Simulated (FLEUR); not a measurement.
**1 ML Fe on Ru(0001), fcc site, 2 substrate layers: anisotropy, exchange couplings and Dzyaloshinskii–Moriya interaction by force theorems**

Aim: the anisotropy, exchange couplings and Dzyaloshinskii–Moriya interaction of 1 ML Fe on Ru(0001), fcc site, 2 substrate layers from single passes in the potential of one collinear state.

Main program and level: FLEUR MaX-R8.1; LDA (VWN); all-electron FLAPW film, Dirac cores, scalar-relativistic bands.

### Step 1. Starting point

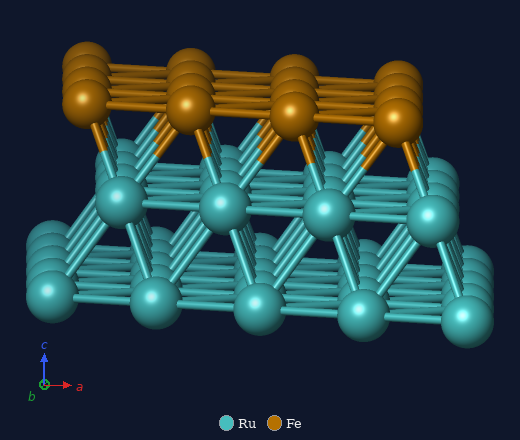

Start, viewed nearly edge on; ruthenium teal, iron orange. 4×4×1 cells are drawn. Some periodic images of atoms are drawn too.

The cell holds 3 atoms: 2 Ru and 1 Fe. Its edges and angles: a = 2.706 Å, b = 2.706 Å, c = 18.235 Å, α = 90.0°, β = 90.0°, γ = 120.0°. Pseudomorphic film on a typed substrate lattice, hard-sphere layer spacings, unrelaxed. Vacuum lies along c.

As a file:

```
Ru Fe
1.0
     2.70580    0.00000    0.00000
    -1.35290    2.34329    0.00000
     0.00000    0.00000   18.23542
Ru Fe
2 1
Direct
  0.00000 0.00000 0.38387
  0.66667 0.33333 0.50128
  0.33333 0.66667 0.61613
```

### Step 2. The magnetic state

The force theorems are single passes in this state's potential, so it has to be converged first.

No symmetry is used, so that later steps may turn the spins freely; k and −k are joined. FLEUR takes the sheet as a true film: the images along c are dropped, heights are typed in bohr, and the vacuum on both sides is semi-infinite. inpgen writes inp.xml from crystal.txt; cutoffs, mixing, functional, smearing and local orbitals are then set in the file. The k list scf (kpts.xml, not shown) is a Γ-centred 14×14×1 mesh; where the ranks do not divide the number of points, some are split in two of half the weight.

Input file inp.xml:

```
<?xml version="1.0" encoding="UTF-8" standalone="no"?>
<fleurInput fleurInputVersion="0.39">
   <comment>
      FeRu2
   </comment>
   <calculationSetup>
      <cutoffs Kmax="3.6" Gmax="12.6" GmaxXC="12.6" numbands="0"/>
      <scfLoop itmax="120" minDistance="0.00002" maxIterBroyd="15" imix="Anderson" alpha="0.03" precondParam="0.0" spinf="2.0" sdNocoIR="T"/>
      <coreElectrons ctail="F" frcor="F" kcrel="0" coretail_lmax="0"/>
      <xcFunctional name="vwn" relativisticCorrections="F"/>
      <magnetism jspins="2" l_noco="F" l_ss="F">
         <qss>0.0 0.0 0.0</qss>
         <mtNocoParams l_mperp="F" l_mtNocoPot="F" l_relaxSQA="F" mag_mixing_scheme="0" mix_RelaxWeightOffD="1.0" l_constrained="F" mix_constr="1.0"/>
         <sourceFreeMag l_sourceFree="F" l_scaleMag="F" mag_scale="1.0"/>
      </magnetism>
      <soc l_soc="F" theta="0.0" phi="0.0" spav="F"/>
      <expertModes spex="0" secvar="F"/>
      <geometryOptimization l_f="F" forcealpha="1.0" forcemix="BFGS" epsdisp="0.00001" epsforce="0.00001"/>
      <ldaU l_linMix="F" mixParam="0.05" spinf="1.0"/>
   </calculationSetup>
   <cell>
      <bzIntegration valenceElectrons="44.0" mode="hist" fermiSmearingEnergy="0.00036749">
         <kPointListSelection listName="scf"/>
         <xi:include xmlns:xi="http://www.w3.org/2001/XInclude" href="kpts.xml"> </xi:include>
      </bzIntegration>
      <xi:include xmlns:xi="http://www.w3.org/2001/XInclude" href="sym.xml"> </xi:include>
      <filmLattice scale="1.0" dVac="13.5" dTilda="16.0">
         <bravaisMatrixFilm>
            <row-1>    5.1132214524806576    -0.0000001170874307</row-1>
            <row-2>   -2.5566106248470737     4.4281797315674236</row-2>
         </bravaisMatrixFilm>
         <vacuumEnergyParameters vacuum="1" spinUp="-.25" spinDown="-.25"/>
         <vacuumEnergyParameters vacuum="2" spinUp="-.25" spinDown="-.25"/>
      </filmLattice>
   </cell>
   <atomSpecies>
      <species name="Ruthenium (Ru)" element="Ru" atomicNumber="44">
         <mtSphere radius="2.35" gridPoints="777" logIncrement="0.016"/>
         <atomicCutoffs lmax="8" lnonsphr="6"/>
         <electronConfig flipSpins="F">
            <coreConfig>(1s1/2) (2s1/2) (2p1/2) (2p3/2) (3s1/2) (3p1/2) (3p3/2) (4s1/2) (3d3/2) (3d5/2)</coreConfig>
            <valenceConfig>(4p1/2) (4p3/2) (5s1/2) (4d3/2) (4d5/2)</valenceConfig>
            <stateOccupation state="(5s1/2)" spinUp="0.500000" spinDown="0.500000"/>
            <stateOccupation state="(4d3/2)" spinUp="1.400000" spinDown="1.400000"/>
            <stateOccupation state="(4d5/2)" spinUp="2.100000" spinDown="2.100000"/>
         </electronConfig>
         <energyParameters s="5" p="5" d="4" f="4"/>
         <lo type="SCLO" l="1" n="4" eDeriv="0"/>
      </species>
      <species name="Iron (Fe) 2.800" element="Fe" atomicNumber="26">
         <mtSphere radius="2.35" gridPoints="777" logIncrement="0.016"/>
         <atomicCutoffs lmax="8" lnonsphr="6"/>
         <electronConfig flipSpins="F">
            <coreConfig>(1s1/2) (2s1/2) (2p1/2) (2p3/2)</coreConfig>
            <valenceConfig>(3s1/2) (3p1/2) (3p3/2) (4s1/2) (3d3/2) (3d5/2)</valenceConfig>
            <stateOccupation state="(3d3/2)" spinUp="1.4" spinDown="1.0"/>
            <stateOccupation state="(3d5/2)" spinUp="3.0" spinDown="0.6"/>
         </electronConfig>
         <energyParameters s="4" p="4" d="3" f="4"/>
         <lo type="SCLO" l="0" n="3" eDeriv="0"/>
         <lo type="SCLO" l="1" n="3" eDeriv="0"/>
      </species>
   </atomSpecies>
   <atomGroups>
      <atomGroup species="Ruthenium (Ru)">
         <filmPos label="                   1">.0000000000 .0000000000 -4.0019024243</filmPos>
         <force calculate="T" relaxXYZ="TTT"/>
         <nocoParams  alpha="0.0" beta="0.0"/>
      </atomGroup>
      <atomGroup species="Ruthenium (Ru)">
         <filmPos label="                   2">-1.000/3.000 1.000/3.000 .0439364309</filmPos>
         <force calculate="T" relaxXYZ="TTT"/>
         <nocoParams  alpha="0.0" beta="0.0"/>
      </atomGroup>
      <atomGroup species="Iron (Fe) 2.800">
         <filmPos label="                   3">1.000/3.000 -1.000/3.000 4.0019024243</filmPos>
         <force calculate="T" relaxXYZ="TTT"/>
         <nocoParams  alpha="0.0" beta="0.0"/>
      </atomGroup>
   </atomGroups>
   <output dos="F" band="F" slice="F">
      <bandDOS minEnergy="-.5*Htr" maxEnergy="0.5*Htr" sigma="0.015" storeEVData="T"/>
      <plotting iplot="0" polar="F">
         <plot TwoD="T" vec1="  1.0  0.0  0.0" vec2="  0.0  1.0  0.0" vec3="  0.0  0.0  1.0" zero="  0.0  0.0 -0.5" file="plot"/>
      </plotting>
      <moessbauerParams electricFieldGradient="F" isomerShift="F" coreHyperfine="F" valenceHyperfine="F"/>
   </output>
</fleurInput>
```

Input file crystal.txt:

```
FeRu2
&input film=T cartesian=F /
2.70580026699  -0.00000006196  0.00000000000
-1.35290007984  2.34329179976  0.00000000000
0.00000000000  0.00000000000  1.00000000000
1.8897261246
1.0 1.0 1.0

3
44 0.00000000000  0.00000000000  -4.00190242426
44 0.66666666667  0.33333333333  0.04393643088
26 0.33333333333  0.66666666667  4.00190242426 : 2.800

&kpt div1=14 div2=14 div3=1 gamma=T /
```

Command:

```sh
OMP_NUM_THREADS=1 inpgen -f crystal.txt -nosym -noco > inpgen.log  # inp.xml is then edited as shown
OMP_NUM_THREADS=1 mpirun -n 8 fleur_MPI > fleur.log
```

The program printed:

```text
Welcome to FLEUR        (www.flapw.de)
      MaX-Release 8.1          (www.max-centre.eu)

 ========== k-point set info ==========
 Selected k-point list: scf
 k-point list type: mesh
 0 x 0 x 0
 Number of k points: 104

 ------------Calculation Setup---------------------------
 Number of MPI-tasks      :            8
 Number of PE/node        :            8
 Number of OMP-threads    :            1
 k-points in parallel     :            8
 pe's per k-point         :            1
 No of k-point loops      :           13
 Eigenvalue solver        :       lapack
 Number of basis functions:          309
 Approximate size of matrices (H+S) per k-point:         0.003 GB
 --------------------------------------------------------
 Iteration:     1   Distance:      32.36869621 me/bohr^3
 Iteration:     2   Distance:      45.08508593 me/bohr^3
 Iteration:     3   Distance:      21.89436430 me/bohr^3
 Iteration:     4   Distance:      22.61773455 me/bohr^3
 Iteration:     5   Distance:      21.60791266 me/bohr^3
 Iteration:     6   Distance:      11.64625144 me/bohr^3
 Iteration:     7   Distance:      13.23423492 me/bohr^3
 Iteration:     8   Distance:       5.42355238 me/bohr^3
 Iteration:     9   Distance:       5.27011719 me/bohr^3
 Iteration:    10   Distance:       4.44829307 me/bohr^3
[... 29 iterations left out ...]
 Iteration:    40   Distance:       0.00024785 me/bohr^3
 Iteration:    41   Distance:       0.00013134 me/bohr^3
 Iteration:    42   Distance:       0.00010771 me/bohr^3
 Iteration:    43   Distance:       0.00004470 me/bohr^3
 Iteration:    44   Distance:       0.00006116 me/bohr^3
 Iteration:    45   Distance:       0.00004550 me/bohr^3
 Iteration:    46   Distance:       0.00004262 me/bohr^3
 Iteration:    47   Distance:       0.00002029 me/bohr^3
 Iteration:    48   Distance:       0.00003403 me/bohr^3
 Iteration:    49   Distance:       0.00000916 me/bohr^3

 ********************************************************************
 Run finished successfully
 Stop message:
   all done
 ********************************************************************

--- out.xml (last complete iteration) ---
<iteration numberForCurrentRun="   49" overallNumber="   49">
         [... left out ...]
         <bandgap value="0.0000000478" units="eV"/>
         <sumValenceSingleParticleEnergies value="-46.7370040964" units="Htr"/>
         <FermiEnergy value="-0.1759675171" units="Htr"/>
         <valenceDensity>
            <mtCharges spin="1">
               <mtCharge atomType="1" total="5.9775457" s="0.1537372" p="3.0822441" d="2.7198596" f="0.0170119"/>
               <mtCharge atomType="2" total="6.0377068" s="0.1587669" p="3.1149863" d="2.7345284" f="0.0234024"/>
               <mtCharge atomType="3" total="8.6753995" s="1.1988975" p="3.1376813" d="4.3259280" f="0.0098071"/>
            </mtCharges>
            <mtCharges spin="2">
               <mtCharge atomType="1" total="6.1572153" s="0.1590360" p="3.0859684" d="2.8896287" f="0.0178123"/>
               <mtCharge atomType="2" total="6.1834083" s="0.1631673" p="3.1247771" d="2.8672394" f="0.0224620"/>
               <mtCharge atomType="3" total="6.1425725" s="1.1955860" p="3.1382932" d="1.7967816" f="0.0091502"/>
            </mtCharges>
            <spinDependentCharge spin="1" total="23.0871073" interstitial="2.2769603" mtSpheres="20.6906520" vacuum1="0.0552040" vacuum2="0.0642910"/>
            <spinDependentCharge spin="2" total="20.9128930" interstitial="2.3097721" mtSpheres="18.4831961" vacuum1="0.0438450" vacuum2="0.0760797"/>
            <totalCharge value="44.0000002738"/>
         </valenceDensity>
         [... left out ...]
         <allElectronCharges>
            <spinDependentCharge spin="1" total="58.0871073" interstitial="2.2823778" mtSpheres="55.6852345" vacuum1="0.0552040" vacuum2="0.0642910"/>
            <spinDependentCharge spin="2" total="55.9128930" interstitial="2.3151860" mtSpheres="53.4777822" vacuum1="0.0438450" vacuum2="0.0760797"/>
            <totalCharge value="114.0000002909"/>
         </allElectronCharges>
         <magneticMomentsInMTSpheres units="muBohr">
            <globalMagMoment atomType="1" vec="0.00000   0.00000  -0.17967"/>
            <localMagMoment atomType="1" vec="0.00000   0.00000  -0.17967"/>
            <globalMagMoment atomType="2" vec="0.00000   0.00000  -0.14570"/>
            <localMagMoment atomType="2" vec="0.00000   0.00000  -0.14570"/>
            <globalMagMoment atomType="3" vec="0.00000   0.00000   2.53283"/>
            <localMagMoment atomType="3" vec="0.00000   0.00000   2.53283"/>
         </magneticMomentsInMTSpheres>
         <moessbauerParams unitsHFF="kG" unitsIS="e/bohr^3" unitsEFG="Htr/bohr^2">
         </moessbauerParams>
         <totalEnergy value="   -10325.3863648673" units="Htr">
            <sumOfEigenvalues value="    -6193.6737353031">
               <coreElectrons value="-6146.9367312067"/>
               <valenceElectrons value="-46.7370040964"/>
            </sumOfEigenvalues>
            <densityCoulombPotentialIntegral value="-16485.5379260281"/>
            <densityEffectivePotentialIntegral value="-16899.4159021294"/>
            <chargeDenXCDenIntegral value="-312.2861941373"/>
            <FockExchangeEnergyValence value="0.0000000000"/>
            <FockExchangeEnergyCore value="0.0000000000"/>
            <atomTypeDependentContributions atomType="1">
               <electronNucleiInteractionDifferentMTs value="5464.5177429645"/>
               <MadelungTerm value="-12.4549197304"/>
            </atomTypeDependentContributions>
            <atomTypeDependentContributions atomType="2">
               <electronNucleiInteractionDifferentMTs value="5465.4048289948"/>
               <MadelungTerm value="-11.4394330454"/>
            </atomTypeDependentContributions>
            <atomTypeDependentContributions atomType="3">
               <electronNucleiInteractionDifferentMTs value="1517.9081419823"/>
               <MadelungTerm value="-4.3483078249"/>
            </atomTypeDependentContributions>
            <tkbTimesEntropy value="0.0000733748"/>
            <freeEnergy value="-10325.3864382421"/>
            <extrapolationTo0K value="-10325.3864015547"/>
         </totalEnergy>
         <densityConvergence units="me/bohr^3">
            <chargeDensity spin="1" distance="0.0000044557"/>
            <chargeDensity spin="2" distance="0.0000070185"/>
            <overallChargeDensity distance="0.0000091575"/>
            <spinDensity distance="0.0000073732"/>
         </densityConvergence>
      </iteration>
```

Elapsed: 2.3 min, on 8 MPI ranks of Intel Xeon at 2.60GHz (Ice Lake), shared host; peak memory 1.4 GiB.

Spin moment in the muffin-tin sphere by atom:

```csv
atom,spin moment in the muffin-tin sphere (μB)
Ru1,-0.18
Ru2,-0.15
Fe3,2.53
```

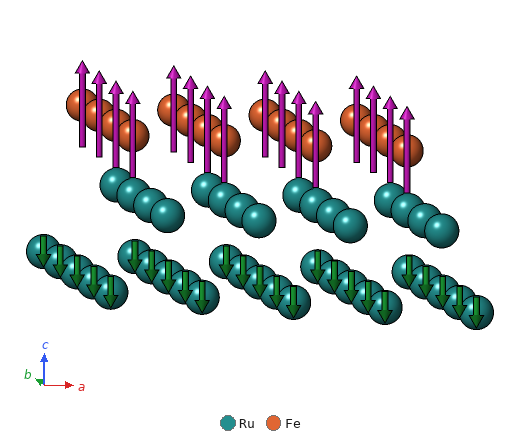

Spin moment in the muffin-tin sphere as arrows, the longest 2.53 μB. Up and down stand for the sign. Arrows give size and sign along the axis of quantisation, drawn up and down the page. Each arrow also spans its atom, so small moments look longer than they are. The two directions have two colours. 4×4×1 cells are drawn. Some periodic images of atoms are drawn too.

This step gave:

| Quantity | Value |
| --- | --- |
| free energy | -280968.0785 eV |
| program's band gap on this mesh (in a metal only a level spacing) | 4.78e-8 eV |
| magnetization | 2.174 μB |
| final state | ferromagnetic, with opposed induced moments |

After 49 cycles the largest moment stands at 2.53 μB.

### Step 3. Anisotropy by the force theorem

Anisotropy is a small difference, so it is taken from sums over occupied states at a frozen potential, where most errors cancel.

One pass with spin–orbit coupling for each direction, from the saved density. The k list mae (kpts.xml, not shown) is a Γ-centred 27×27×1 mesh.

Changes to inp.xml since step 2:

```diff
@@ -6,4 +6,4 @@
    <calculationSetup>
-      <cutoffs Kmax="3.6" Gmax="12.6" GmaxXC="12.6" numbands="0"/>
-      <scfLoop itmax="120" minDistance="0.00002" maxIterBroyd="15" imix="Anderson" alpha="0.03" precondParam="0.0" spinf="2.0" sdNocoIR="T"/>
+      <cutoffs Kmax="3.6" Gmax="12.6" GmaxXC="12.6" numbands="116"/>
+      <scfLoop itmax="1" minDistance="0.00002" maxIterBroyd="15" imix="Anderson" alpha="0.03" precondParam="0.0" spinf="2.0" sdNocoIR="T"/>
       <coreElectrons ctail="F" frcor="F" kcrel="0" coretail_lmax="0"/>
@@ -15,3 +15,3 @@
       </magnetism>
-      <soc l_soc="F" theta="0.0" phi="0.0" spav="F"/>
+      <soc l_soc="T" theta="0.0" phi="0.0" spav="F"/>
       <expertModes spex="0" secvar="F"/>
@@ -22,3 +22,3 @@
       <bzIntegration valenceElectrons="44.0" mode="hist" fermiSmearingEnergy="0.00036749">
-         <kPointListSelection listName="scf"/>
+         <kPointListSelection listName="mae"/>
          <xi:include xmlns:xi="http://www.w3.org/2001/XInclude" href="kpts.xml"> </xi:include>
@@ -87,2 +87,5 @@
    </output>
+   <forceTheorem>
+      <MAE theta="0.0 1.5707963 1.5707963" phi="0.0 0.0 1.5707963"/>
+   </forceTheorem>
 </fleurInput>
```

Command:

```sh
OMP_NUM_THREADS=1 mpirun -n 8 fleur_MPI -warn_only > fleur.log
```

The program printed:

```text
[banner, memory and clock lines left out]
Welcome to FLEUR        (www.flapw.de)
      MaX-Release 8.1          (www.max-centre.eu)

 ========== k-point set info ==========
 Selected k-point list: mae
 k-point list type: mesh
 0 x 0 x 0
 Number of k points: 736

 [... set-up left out ...]
 ********************************************************************
 Run finished successfully
 Stop message:
   Forcetheorem MAE
 ********************************************************************

--- out.xml (force theorem) ---
<Forcetheorem_MAE Angles="3" units="Htr">
            <Angle theta="0.0000000" phi="0.0000000" ev-sum="-46.746087770"/>
            <Angle theta="1.5707963" phi="0.0000000" ev-sum="-46.746092926"/>
            <Angle theta="1.5707963" phi="1.5707963" ev-sum="-46.746093076"/>
         </Forcetheorem_MAE>
```

Elapsed: 74 s, on 8 MPI ranks; peak memory 2.6 GiB.

Anisotropy energies, by row:

```csv
axis,x,y,z,band energy less the first axis' (meV a cell)
z,0,0,1,0
x,1,0,0,-0.1403
y,0,1,0,-0.1444
```

Shape anisotropy is not in these numbers.

### Step 4. Cone spirals

A narrow cone is a small rotation, for which the force theorem holds; spirals of any q fit in this cell.

All spins tilt by 20° and precess with wavevector q. The points are the irreducible ones of a 6×6×1 mesh. The k list spirals (kpts.xml, not shown) is a Γ-centred 12×12×1 mesh.

Changes to inp.xml since step 3:

```diff
@@ -6,3 +6,3 @@
    <calculationSetup>
-      <cutoffs Kmax="3.6" Gmax="12.6" GmaxXC="12.6" numbands="116"/>
+      <cutoffs Kmax="3.6" Gmax="12.6" GmaxXC="12.6" numbands="0"/>
       <scfLoop itmax="1" minDistance="0.00002" maxIterBroyd="15" imix="Anderson" alpha="0.03" precondParam="0.0" spinf="2.0" sdNocoIR="T"/>
@@ -10,3 +10,3 @@
       <xcFunctional name="vwn" relativisticCorrections="F"/>
-      <magnetism jspins="2" l_noco="F" l_ss="F">
+      <magnetism jspins="2" l_noco="T" l_ss="T">
          <qss>0.0 0.0 0.0</qss>
@@ -15,3 +15,3 @@
       </magnetism>
-      <soc l_soc="T" theta="0.0" phi="0.0" spav="F"/>
+      <soc l_soc="F" theta="0.0" phi="0.0" spav="F"/>
       <expertModes spex="0" secvar="F"/>
@@ -22,3 +22,3 @@
       <bzIntegration valenceElectrons="44.0" mode="hist" fermiSmearingEnergy="0.00036749">
-         <kPointListSelection listName="mae"/>
+         <kPointListSelection listName="spirals"/>
          <xi:include xmlns:xi="http://www.w3.org/2001/XInclude" href="kpts.xml"> </xi:include>
@@ -67,3 +67,3 @@
          <force calculate="T" relaxXYZ="TTT"/>
-         <nocoParams  alpha="0.0" beta="0.0"/>
+         <nocoParams  alpha="0.0" beta="0.3490659"/>
       </atomGroup>
@@ -72,3 +72,3 @@
          <force calculate="T" relaxXYZ="TTT"/>
-         <nocoParams  alpha="0.0" beta="0.0"/>
+         <nocoParams  alpha="0.0" beta="0.3490659"/>
       </atomGroup>
@@ -77,3 +77,3 @@
          <force calculate="T" relaxXYZ="TTT"/>
-         <nocoParams  alpha="0.0" beta="0.0"/>
+         <nocoParams  alpha="0.0" beta="0.3490659"/>
       </atomGroup>
@@ -88,3 +88,11 @@
    <forceTheorem>
-      <MAE theta="0.0 1.5707963 1.5707963" phi="0.0 0.0 1.5707963"/>
+      <spinSpiralDispersion>
+         <q>0.00000000 0.00000000 0.00000000</q>
+         <q>0.00000000 0.16666667 0.00000000</q>
+         <q>0.00000000 0.33333333 0.00000000</q>
+         <q>0.00000000 0.50000000 0.00000000</q>
+         <q>0.16666667 0.16666667 0.00000000</q>
+         <q>0.16666667 0.33333333 0.00000000</q>
+         <q>0.33333333 0.33333333 0.00000000</q>
+      </spinSpiralDispersion>
    </forceTheorem>
```

The program printed:

```text
[banner, memory and clock lines left out]
Welcome to FLEUR        (www.flapw.de)
      MaX-Release 8.1          (www.max-centre.eu)
 qss = 0 ; not a spin-spiral!

 ========== k-point set info ==========
 Selected k-point list: spirals
 k-point list type: mesh
 0 x 0 x 0
 Number of k points: 144

 [... set-up left out ...]
 ********************************************************************
 Run finished successfully
 Stop message:
   Forcetheorem:SpinSpiralDispersion
 ********************************************************************

--- out.xml (force theorem) ---
<Forcetheorem_SSDISP qvectors="7" units="Htr">
            <Entry q="1" ev-sum="-46.7363653"/>
            <Entry q="2" ev-sum="-46.7365401"/>
            <Entry q="3" ev-sum="-46.7366216"/>
            <Entry q="4" ev-sum="-46.7365600"/>
            <Entry q="5" ev-sum="-46.7366430"/>
            <Entry q="6" ev-sum="-46.7365497"/>
            <Entry q="7" ev-sum="-46.7364780"/>
         </Forcetheorem_SSDISP>
```

Elapsed: 35 s, on 8 MPI ranks; peak memory 1.4 GiB.

Spiral energies, by row:

```csv
q1,q2,q3,band energy less that at q = 0 (meV a cell)
0,0,0,0
0,0.1667,0,-4.757
0,0.3333,0,-6.974
0,0.5,0,-5.298
0.1667,0.1667,0,-7.557
0.1667,0.3333,0,-5.018
0.3333,0.3333,0,-3.067
```

(Part 1 of 2 ends here.)

[Logs and program files are shortened in this print: banners, set-up blocks, solver, clock and traceback lines can be left out without a mark of their own.]

[Logs are printed without paths, hosts, clocks, repeated set-up lines and the standing remarks that a program may print on its own settings, such as how far it seeks lower states.]

[Hosts, paths, dates, database ids (printed as entryN), source tags and the programs' standing remarks are cut or masked in the printed files.]

[Where a cell is said to come from a database of computed structures, the database is the Materials Project.]
